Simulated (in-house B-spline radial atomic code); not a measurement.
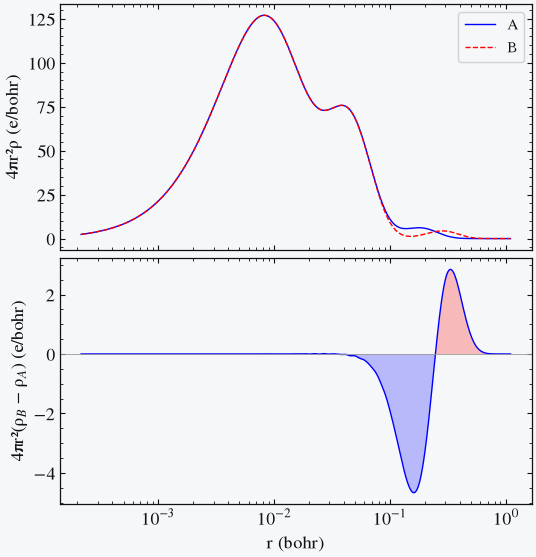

The neptunium ion Np⁸⁶⁺ was computed in two configurations: [He] 2s1 2p3 4f1 (open shells shared over both j by 2j + 1); [He] 2s1 2p3 5g1 (open shells shared over both j by 2j + 1). All numbers are computed, not measured: Dirac-Hartree-Fock, average of configuration, Fermi nucleus, basis-set limit (an in-house B-spline radial code).

The plot shows both radial densities and the radial density of run B less that of run A; on the logarithmic r axis, areas aren't charges.

> Assign A and B and describe the change of the density.

A is [He] 2s1 2p3 4f1 (open shells shared over both j by 2j + 1); B is [He] 2s1 2p3 5g1 (open shells shared over both j by 2j + 1). B holds 0.50 electrons more than A where the difference is positive (most at r = 0.33 bohr) and 0.50 electrons fewer where it is negative (most at r = 0.16 bohr), with no net change. The energy of B less that of A is 2361 eV.

Time and hardware: of two timed runs behind this, the shorter took 0.32 s of wall time and the longer 0.35 s, on one thread (processor not recorded).
